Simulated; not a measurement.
# Mg on Mo(110): change of the work function, part 2 of 4

Aim: the work function of Mo(110) at several coverages of Mg (hollow site), and the dipole that each adsorbate carries.

Plane-wave DFT, PBE, built-in PAW.

So far, work function, upper face (eV): step 2 (the clean slab) 4.60.

## Step 3: Adsorbate added, k-mesh 4×4×1, coverage 0.111 ML

System of this step: Mg/Mo(110). The cell holds 37 atoms: 36 Mo and 1 Mg. Cell: a = 8.184 Å, b = 8.184 Å, c = 27.257 Å, α = 90.0°, β = 90.0°, γ = 70.5°. Vacuum lies along c.

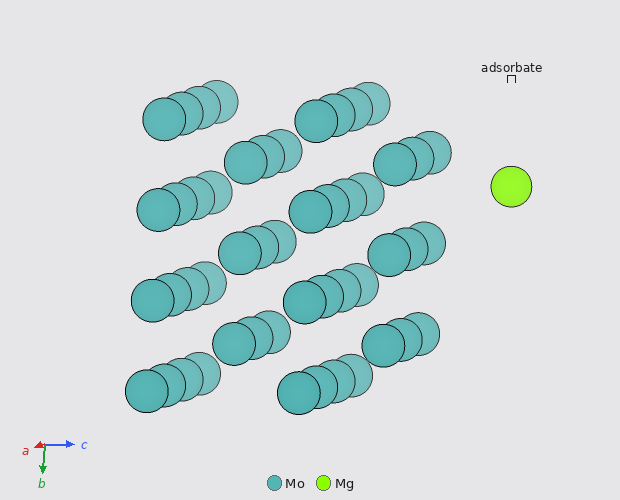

The cell of this step (molybdenum teal, magnesium green). Some periodic images of atoms are drawn too.

The clean slab as it ended is repeated in the plane and the adsorbate is set on one face; the cell's size fixes the coverage, and the k-mesh shrinks with it to keep the sampling density about even. Adsorbate and upper layers relax, since the dipole depends on the height.

Input file input.yaml:

```yaml
crystal:
  lattice:
    - [6.6821590821, -4.725, 0.0]
    - [6.6821590821, 4.725, 0.0]
    - [0.0, 0.0, 27.2572421875]
  atoms:
    - { symbol: Mo, position: [0.0, 0.0, 0.330187476] }
    - { symbol: Mo, position: [0.1666666667, 0.1666666667, 0.4119047071] }
    - { symbol: Mo, position: [0.0, 0.0, 0.4944376262] }
    - { symbol: Mo, position: [0.1666666667, 0.1666666667, 0.5731745622] }
    - { symbol: Mo, position: [0.0, 0.3333333333, 0.330187476] }
    - { symbol: Mo, position: [0.1666666667, 0.5, 0.4119047071] }
    - { symbol: Mo, position: [0.0, 0.3333333333, 0.4944376262] }
    - { symbol: Mo, position: [0.1666666667, 0.5, 0.5731745622] }
    - { symbol: Mo, position: [0.0, 0.6666666667, 0.330187476] }
    - { symbol: Mo, position: [0.1666666667, 0.8333333333, 0.4119047071] }
    - { symbol: Mo, position: [0.0, 0.6666666667, 0.4944376262] }
    - { symbol: Mo, position: [0.1666666667, 0.8333333333, 0.5731745622] }
    - { symbol: Mo, position: [0.3333333333, 0.0, 0.330187476] }
    - { symbol: Mo, position: [0.5, 0.1666666667, 0.4119047071] }
    - { symbol: Mo, position: [0.3333333333, 0.0, 0.4944376262] }
    - { symbol: Mo, position: [0.5, 0.1666666667, 0.5731745622] }
    - { symbol: Mo, position: [0.3333333333, 0.3333333333, 0.330187476] }
    - { symbol: Mo, position: [0.5, 0.5, 0.4119047071] }
    - { symbol: Mo, position: [0.3333333333, 0.3333333333, 0.4944376262] }
    - { symbol: Mo, position: [0.5, 0.5, 0.5731745622] }
    - { symbol: Mo, position: [0.3333333333, 0.6666666667, 0.330187476] }
    - { symbol: Mo, position: [0.5, 0.8333333333, 0.4119047071] }
    - { symbol: Mo, position: [0.3333333333, 0.6666666667, 0.4944376262] }
    - { symbol: Mo, position: [0.5, 0.8333333333, 0.5731745622] }
    - { symbol: Mo, position: [0.6666666667, 0.0, 0.330187476] }
    - { symbol: Mo, position: [0.8333333333, 0.1666666667, 0.4119047071] }
    - { symbol: Mo, position: [0.6666666667, 0.0, 0.4944376262] }
    - { symbol: Mo, position: [0.8333333333, 0.1666666667, 0.5731745622] }
    - { symbol: Mo, position: [0.6666666667, 0.3333333333, 0.330187476] }
    - { symbol: Mo, position: [0.8333333333, 0.5, 0.4119047071] }
    - { symbol: Mo, position: [0.6666666667, 0.3333333333, 0.4944376262] }
    - { symbol: Mo, position: [0.8333333333, 0.5, 0.5731745622] }
    - { symbol: Mo, position: [0.6666666667, 0.6666666667, 0.330187476] }
    - { symbol: Mo, position: [0.8333333333, 0.8333333333, 0.4119047071] }
    - { symbol: Mo, position: [0.6666666667, 0.6666666667, 0.4944376262] }
    - { symbol: Mo, position: [0.8333333333, 0.8333333333, 0.5731745622] }
    - { symbol: Mg, position: [0.28, 0.28, 0.669812524] }
kpoints:
  mp_grid: { grid: [4, 4, 1] }
hamiltonian:
  xc: pbe
scf:
  occupations: { method: fermi_dirac, width: 0.1 }
  convergence: { dr2_threshold: 1.0e-08 }
efield:
  axis: 3
  dipole_correction: true
  ramp_position: 0.97
  ramp_width: 0.06
relax:
  f_tol: 0.02
  max_steps: 60
  constraints:
    - { sites: [0, 1, 4, 5, 8, 9, 12, 13, 16, 17, 20, 21, 24, 25, 28, 29, 32, 33] }
output:
  write_potential: true
  write_density: true
  volumetric_format: npy
```

Launch:

```sh
$ dft run input.yaml --threads 4 --pin off --max-ram 16384MiB --backend cpu --events-out ev --progress --plain --runs-dir out
```

Numbers of over 12 decimals in the logs are rounded to 6 here.

Output:

```text
[...]
Crystal: 37 atoms, lattice volume = 1721.197 Å³
Basis set: ecut = 420 eV, 33683 PW (Γ), exchange–correlation on 120×120×384 points (8 copies of the dense FFT grid, shifted against one another)
Bands: 309, of which v1, the nominal top of the filled ones, is band 257 counted from 1 (256 counted from 0)
Symmetry: 2 space group operations
[...]
k-points: 7 of 16 (time reversal used)
[...]
SCF iter   1: F=—  HF=-180318.942422 eV  |F-HF|=—  |Δ(HF+E_count)|=         —  Δρ=3.81e-3  dr2=2.58e0  ethr=1.77e-3  p=0.441 e·Å  D=4.64e-2 V/Å  ΔV_dip=-1.26 eV  dr2_dipole=9.61e-1  V_vac-E_F(+/−)=3.62/4.89 eV  ⟨swp⟩=9.6  Hψ=10298  notcnv=0
[...]
SCF iter  10: F=-180318.902424 eV  HF=-180318.902424 eV  |F-HF|=1.06e-8  |Δ(HF+E_count)|=   2.31e-8  Δρ=3.06e-7  dr2=4.37e-9  ethr=1.95e-12  p=0.383 e·Å  D=4.03e-2 V/Å  ΔV_dip=-1.10 eV  dr2_dipole=1.41e-11  V_vac-E_F(+/−)=3.56/4.66 eV  ⟨swp⟩=10.6  Hψ=15288  notcnv=0
SCF 1 converged in 10 iterations: F = -180318.902424 eV  dr2 = 4.37e-9
[...]
relax step   1: F+E_penalty+E_count = -180318.90242360 eV  Δ(F+E_penalty+E_count) = +0.000e0 eV  max|allowed force component| = 8.862e-1 eV/Å  Δτ_max = 0.0000 Å  (10 SCF iters, accepted)
[...]
SCF iter   1: F=—  HF=-180319.057684 eV  |F-HF|=—  |Δ(HF+E_count)|=         —  Δρ=2.47e-3  dr2=2.38e-1  ethr=3.22e-5  p=0.383 e·Å  D=4.03e-2 V/Å  ΔV_dip=-1.10 eV  dr2_dipole=3.41e-2  V_vac-E_F(+/−)=3.57/4.66 eV  ⟨swp⟩=2.0  Hψ=7210  notcnv=0
[...]
eigensolver tolerance schedule calibrated: the retry pair's looser diagonalisation under-reported the residual by θ = 0.30 (0.15/decade); ethr = c·dr2/N_el runs at the constant in force after the calibration composes with the one it found (an armed cap, an earlier calibration), c = 4.3e-2
[...]
SCF iter   2: F=—  HF=-180319.044278 eV  |F-HF|=—  |Δ(HF+E_count)|=   1.34e-2  Δρ=1.06e-3  dr2=5.12e-2  ethr=1.98e-5  p=0.383 e·Å  D=4.03e-2 V/Å  ΔV_dip=-1.10 eV  dr2_dipole=1.57e-3  V_vac-E_F(+/−)=3.56/4.66 eV  ⟨swp⟩=2.0  Hψ=3802  notcnv=0
[...]
SCF iter   9: F=-180319.041084 eV  HF=-180319.041084 eV  |F-HF|=1.45e-8  |Δ(HF+E_count)|=   9.12e-8  Δρ=5.37e-7  dr2=9.03e-9  ethr=1.00e-12  p=0.374 e·Å  D=3.93e-2 V/Å  ΔV_dip=-1.07 eV  dr2_dipole=6.92e-12  V_vac-E_F(+/−)=3.58/4.66 eV  ⟨swp⟩=11.0  Hψ=15744  notcnv=0
SCF 2 converged in 9 iterations: F = -180319.041084 eV  dr2 = 9.03e-9
relax step   2: F+E_penalty+E_count = -180319.04108393 eV  Δ(F+E_penalty+E_count) = -1.387e-1 eV  max|allowed force component| = 5.865e-1 eV/Å  Δτ_max = 0.1902 Å  (9 SCF iters, accepted)
SCF iter   1: F=—  HF=-180319.124217 eV  |F-HF|=—  |Δ(HF+E_count)|=         —  Δρ=2.11e-3  dr2=3.08e-1  ethr=4.20e-4  p=0.374 e·Å  D=3.93e-2 V/Å  ΔV_dip=-1.07 eV  dr2_dipole=4.82e-2  V_vac-E_F(+/−)=3.59/4.66 eV  ⟨swp⟩=5.4  Hψ=5635  notcnv=0
[...]
SCF iter  10: F=-180319.109693 eV  HF=-180319.109693 eV  |F-HF|=2.88e-9  |Δ(HF+E_count)|=   2.58e-8  Δρ=2.50e-7  dr2=3.06e-9  ethr=1.95e-12  p=0.350 e·Å  D=3.68e-2 V/Å  ΔV_dip=-1.00 eV  dr2_dipole=1.19e-11  V_vac-E_F(+/−)=3.65/4.65 eV  ⟨swp⟩=10.4  Hψ=14362  notcnv=0
SCF 3 converged in 10 iterations: F = -180319.109693 eV  dr2 = 3.06e-9
relax step   3: F+E_penalty+E_count = -180319.10969341 eV  Δ(F+E_penalty+E_count) = -6.861e-2 eV  max|allowed force component| = 2.136e-1 eV/Å  Δτ_max = 0.1999 Å  (10 SCF iters, accepted)
[...]
relax step   4: F+E_penalty+E_count = -180319.14571280 eV  Δ(F+E_penalty+E_count) = -3.602e-2 eV  max|allowed force component| = 1.228e-1 eV/Å  Δτ_max = 0.1883 Å  (10 SCF iters, accepted)
[...]
relax step   5: F+E_penalty+E_count = -180319.16360715 eV  Δ(F+E_penalty+E_count) = -1.789e-2 eV  max|allowed force component| = 6.917e-2 eV/Å  Δτ_max = 0.2000 Å  (9 SCF iters, accepted)
[...]
relax step   6: F+E_penalty+E_count = -180319.16921028 eV  Δ(F+E_penalty+E_count) = -5.603e-3 eV  max|allowed force component| = 4.215e-2 eV/Å  Δτ_max = 0.1325 Å  (8 SCF iters, accepted)
SCF iter   1: F=—  HF=-180319.166841 eV  |F-HF|=—  |Δ(HF+E_count)|=         —  Δρ=2.45e-4  dr2=1.63e-3  ethr=1.64e-6  p=0.345 e·Å  D=3.63e-2 V/Å  ΔV_dip=-0.99 eV  dr2_dipole=1.46e-4  V_vac-E_F(+/−)=3.66/4.65 eV  ⟨swp⟩=4.4  Hψ=4951  notcnv=0
[...]
SCF iter   7: F=-180319.169729 eV  HF=-180319.169729 eV  |F-HF|=1.65e-8  |Δ(HF+E_count)|=   6.34e-8  Δρ=5.21e-7  dr2=9.66e-9  ethr=1.95e-12  p=0.346 e·Å  D=3.64e-2 V/Å  ΔV_dip=-0.99 eV  dr2_dipole=3.22e-10  V_vac-E_F(+/−)=3.66/4.65 eV  ⟨swp⟩=11.3  Hψ=15916  notcnv=0
SCF 7 converged in 7 iterations: F = -180319.169729 eV  dr2 = 9.66e-9
relax step   7: F+E_penalty+E_count = -180319.16972923 eV  Δ(F+E_penalty+E_count) = -5.189e-4 eV  max|allowed force component| = 9.760e-3 eV/Å  Δτ_max = 0.0235 Å  (7 SCF iters, accepted)
NSCF: frozen V_eff on 7 k-points
[...]
SCF converged after 7 iterations
Free energy (F): -180319.169729 eV
[...]
Internal energy: -180318.104547 eV  (E = F + TS)
E sigma→0 (E₀):  -180318.637138 eV
Entropy (-TS):   -1.065183 eV (-28.789 meV/atom)
Fermi energy:    4.302212 eV
Dipole field:    D = 0.036403 V/Å  (p = 0.346260 e·Å, saw-weighted, corrected)
Work function:   Φ+ = 3.6628 eV   Φ− = 4.6550 eV
[...]
--- Forces (eV/Å), atoms counted from 1 ---
  atom   1  Mo    -0.01720472     0.00000000     0.48921001
  atom   2  Mo    -0.01352093     0.00000000    -0.51114742
  atom   3  Mo     0.00099832     0.00000000    -0.00002479
  atom   4  Mo     0.00249927     0.00000000    -0.00739324
  atom   5  Mo    -0.00201992     0.00764527     0.51570109
  atom   6  Mo    -0.00045434    -0.01452710    -0.48765454
  atom   7  Mo     0.00050185     0.00008353     0.00020711
  atom   8  Mo    -0.00033092    -0.00260360     0.00975998
  atom   9  Mo    -0.00017669     0.00245528     0.50662802
  atom  10  Mo    -0.00754670    -0.02314736    -0.50588938
  atom  11  Mo    -0.00059319    -0.00055948     0.00219388
  atom  12  Mo     0.00175353    -0.00397622     0.00181082
  atom  13  Mo    -0.00201992    -0.00764527     0.51570109
  atom  14  Mo    -0.00045434     0.01452710    -0.48765454
  atom  15  Mo     0.00050185    -0.00008353     0.00020711
  atom  16  Mo    -0.00033092     0.00260360     0.00975998
  atom  17  Mo     0.00010321     0.00000000     0.48771024
  atom  18  Mo     0.01197990     0.00000000    -0.51053611
  atom  19  Mo     0.00338699     0.00000000     0.00332682
  atom  20  Mo     0.00117465     0.00000000    -0.00774598
  atom  21  Mo     0.00208887     0.00745884     0.51574168
  atom  22  Mo     0.00722405     0.02305240    -0.50552017
  atom  23  Mo    -0.00085825    -0.00010012     0.00015560
  atom  24  Mo    -0.00354856     0.00523584     0.00031117
  atom  25  Mo    -0.00017669    -0.00245528     0.50662802
  atom  26  Mo    -0.00754670     0.02314736    -0.50588938
  atom  27  Mo    -0.00059319     0.00055948     0.00219388
  atom  28  Mo     0.00175353     0.00397622     0.00181082
  atom  29  Mo     0.00208887    -0.00745884     0.51574168
  atom  30  Mo     0.00722405    -0.02305240    -0.50552017
  atom  31  Mo    -0.00085825     0.00010012     0.00015560
  atom  32  Mo    -0.00354856    -0.00523584     0.00031117
  atom  33  Mo     0.01726270     0.00000000     0.48904372
  atom  34  Mo    -0.00044872     0.00000000    -0.52540783
  atom  35  Mo    -0.00103292     0.00000000     0.00056361
  atom  36  Mo     0.00094071     0.00000000    -0.00484392
  atom  37  Mg     0.00179324     0.00000000    -0.00966558
  max |Σ_I F_I| component: 1.99e-5 eV/Å
--- Band table (eV; the first three rows and the last of 7) ---
  k-point 0: bands = [... 253 lower, 4.0858, 4.1083, 4.3736, 4.4414, 4.6303, 4.6520, 4.6881, 4.8851, ... 48 higher]
  k-point 1: bands = [... 253 lower, 4.2246, 4.2785, 4.3884, 4.5139, 4.5238, 4.5658, 4.6223, 4.6858, ... 48 higher]
  k-point 2: bands = [... 253 lower, 4.1143, 4.1599, 4.2732, 4.3126, 4.3832, 4.3867, 4.4318, 4.5992, ... 48 higher]
  k-point 6: bands = [... 253 lower, 3.8329, 3.8406, 3.8729, 3.8797, 3.9045, 4.0229, 4.0235, 4.1283, ... 48 higher]
--- Relaxed structure (7 steps of the walk, 7 accepted, 0 SCFs on fresh bases) ---
  F+E_penalty+E_count = -180319.16972923 eV   max|allowed force component| = 9.760e-3 eV/Å
  atoms:
    - { symbol: Mo, position: [0.0, 0.0, 0.330187] }
    - { symbol: Mo, position: [0.1666666667, 0.1666666667, 0.411905] }
    - { symbol: Mo, position: [0.000608383, 0.000608383, 0.494678] }
    - { symbol: Mo, position: [0.167006, 0.167006, 0.574710] }
    - { symbol: Mo, position: [5.551115123125783e-17, 0.3333333333, 0.330187] }
    - { symbol: Mo, position: [0.1666666667, 0.5, 0.411905] }
    - { symbol: Mo, position: [-0.00132224, 0.333205, 0.494185] }
    - { symbol: Mo, position: [0.163683, 0.502976, 0.572582] }
    - { symbol: Mo, position: [5.551115123125783e-17, 0.666667, 0.330187] }
    - { symbol: Mo, position: [0.166667, 0.833333, 0.411905] }
    - { symbol: Mo, position: [-0.000839869, 0.667500, 0.494103] }
    - { symbol: Mo, position: [0.167751, 0.833624, 0.573912] }
    - { symbol: Mo, position: [0.3333333333, 5.551115123125783e-17, 0.330187] }
    - { symbol: Mo, position: [0.5, 0.1666666667, 0.411905] }
    - { symbol: Mo, position: [0.333205, -0.00132224, 0.494185] }
    - { symbol: Mo, position: [0.502976, 0.163683, 0.572582] }
    - { symbol: Mo, position: [0.333333, 0.333333, 0.330187] }
    - { symbol: Mo, position: [0.5, 0.5, 0.411905] }
    - { symbol: Mo, position: [0.333307, 0.333307, 0.494072] }
    - { symbol: Mo, position: [0.499547, 0.499547, 0.574723] }
    - { symbol: Mo, position: [0.333333, 0.6666666667, 0.330187] }
    - { symbol: Mo, position: [0.5, 0.833333, 0.411905] }
    - { symbol: Mo, position: [0.333457, 0.667948, 0.494187] }
    - { symbol: Mo, position: [0.498916, 0.833015, 0.573915] }
    - { symbol: Mo, position: [0.666667, 5.551115123125783e-17, 0.330187] }
    - { symbol: Mo, position: [0.833333, 0.166667, 0.411905] }
    - { symbol: Mo, position: [0.667500, -0.000839869, 0.494103] }
    - { symbol: Mo, position: [0.833624, 0.167751, 0.573912] }
    - { symbol: Mo, position: [0.6666666667, 0.333333, 0.330187] }
    - { symbol: Mo, position: [0.833333, 0.5, 0.411905] }
    - { symbol: Mo, position: [0.667948, 0.333457, 0.494187] }
    - { symbol: Mo, position: [0.833015, 0.498916, 0.573915] }
    - { symbol: Mo, position: [0.6666666667, 0.6666666667, 0.330187] }
    - { symbol: Mo, position: [0.8333333333, 0.8333333333, 0.411905] }
    - { symbol: Mo, position: [0.666041, 0.666041, 0.494683] }
    - { symbol: Mo, position: [0.833315, 0.833315, 0.572913] }
    - { symbol: Mg, position: [0.332898, 0.332898, 0.656456] }
```

Wall time 20 min (4 threads of Intel Xeon Platinum 8259CL at 2.50GHz (Skylake/Cascade Lake), shared host); peak memory 9.8 GiB.

The steps of the relaxation:

```tsv
step	energy less that of the first step (eV)	largest force component (eV/Å)
1	0.0000	0.8862
2	-0.1387	0.5865
3	-0.2073	0.2136
4	-0.2433	0.1228
5	-0.2612	0.0692
6	-0.2668	0.0421
7	-0.2673	0.0098
```

Forces are held to the 2 operations that the run works with; a distortion that breaks them can't arise in this run.

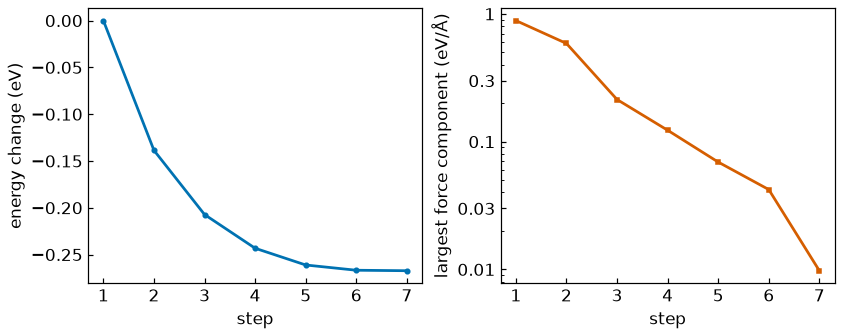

Energy and largest force along the relaxation.

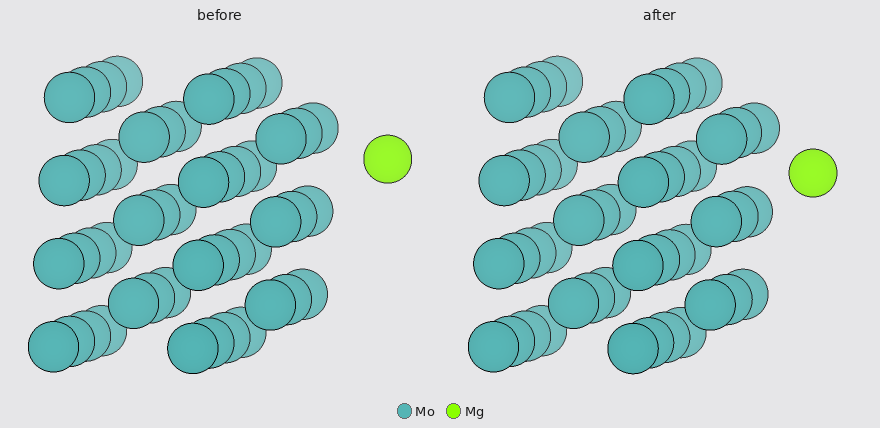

The structure before and after the relaxation, drawn at the same scale.

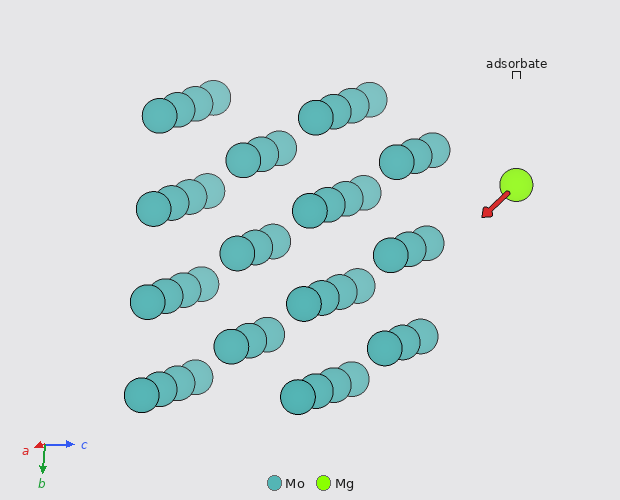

Displacements in the relaxation, exaggerated; the longest in the cell stands for 0.80 Å. Some periodic images of atoms are drawn too.

The atoms that moved most (Å):

```tsv
atom	dx	dy	dz	length
Mg37	0.707	0.000	-0.364	0.795
Mo20	-0.006	0.000	0.042	0.043
Mo4	0.005	0.000	0.042	0.042
Mo16	0.000	-0.028	-0.016	0.032
Mo8	0.000	0.028	-0.016	0.032
Mo24	-0.009	0.004	0.020	0.023
Mo32	-0.009	-0.004	0.020	0.023
Mo28	0.009	0.004	0.020	0.022
```

The relaxed structure:

```xyz
37
Lattice="6.6822 -4.7250 0.0000 6.6822 4.7250 0.0000 0.0000 0.0000 27.2572" Properties=species:S:1:pos:R:3
Mo    0.0000    0.0000    9.0000
Mo    2.2274    0.0000   11.2274
Mo    0.0081    0.0000   13.4836
Mo    2.2319    0.0000   15.6650
Mo    2.2274    1.5750    9.0000
Mo    4.4548    1.5750   11.2274
Mo    2.2177    1.5806   13.4701
Mo    4.4547    1.6032   15.6070
Mo    4.4548    3.1500    9.0000
Mo    6.6822    3.1500   11.2274
Mo    4.4547    3.1579   13.4679
Mo    6.6914    3.1462   15.6433
Mo    2.2274   -1.5750    9.0000
Mo    4.4548   -1.5750   11.2274
Mo    2.2177   -1.5806   13.4701
Mo    4.4547   -1.6032   15.6070
Mo    4.4548    0.0000    9.0000
Mo    6.6822    0.0000   11.2274
Mo    4.4544    0.0000   13.4670
Mo    6.6761    0.0000   15.6654
Mo    6.6822    1.5750    9.0000
Mo    8.9095    1.5750   11.2274
Mo    6.6915    1.5805   13.4702
Mo    8.9002    1.5786   15.6433
Mo    4.4548   -3.1500    9.0000
Mo    6.6822   -3.1500   11.2274
Mo    4.4547   -3.1579   13.4679
Mo    6.6914   -3.1462   15.6433
Mo    6.6822   -1.5750    9.0000
Mo    8.9095   -1.5750   11.2274
Mo    6.6915   -1.5805   13.4702
Mo    8.9002   -1.5786   15.6433
Mo    8.9095    0.0000    9.0000
Mo   11.1369    0.0000   11.2274
Mo    8.9012    0.0000   13.4837
Mo   11.1367    0.0000   15.6160
Mg    4.4490    0.0000   17.8932
```

Numbers from this step:

```
energy at zero smearing        : -180318.6371 eV
work function, upper face      : 3.663 eV
work function, lower face      : 4.655 eV
dipole along the normal        : 0.3463 e·Å
step between the vacuum levels : -0.9922 eV
```

Running mean over 2.227 Å of the planar mean; the ramp of the sawtooth is left out. Electron's electrostatic potential energy less the Fermi level against z:

```tsv
z (Å)	electron's electrostatic potential energy less the Fermi level (eV)
4	4.65
6	4.51
8	-5.99
10	-12.7
12	-12.8
14	-13.3
16	-11.6
18	2.45
20	3.59
22	3.66
24	3.66
```

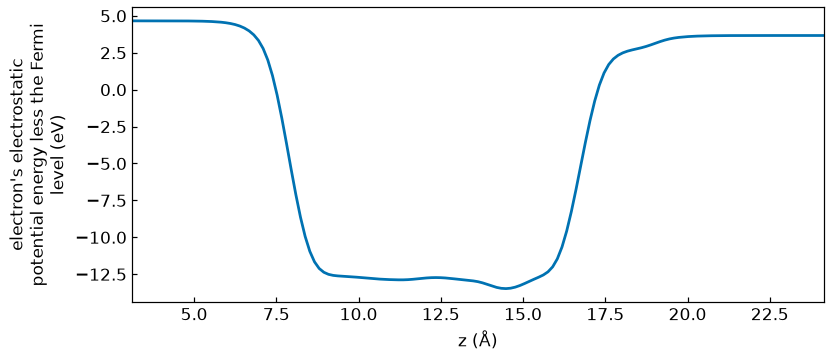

Electron's electrostatic potential energy less the Fermi level, plotted against z.

The relaxation took 7 steps and lowered the energy by 0.27 eV; the largest force on the free atoms ends at 0.0098 eV/Å.

The covered face has 3.66 eV, -0.94 eV against the clean one; the bare back face has moved by -0.04 eV, a measure of how thin the slab is.

(Continued in part 3 of 4.)

[Logs are printed without paths, hosts, clocks, repeated set-up lines and the standing remarks that a program may print on its own settings, such as how far it seeks lower states.]

[Hosts, paths, dates, database ids (printed as entryN), source tags and the programs' standing remarks are cut or masked in the printed files.]

[Maps of the electrostatic potential energy from the program leave out the sawtooth potential of an applied field or a dipole correction, so their vacuum need not be flat; planar profiles and work functions include it.]
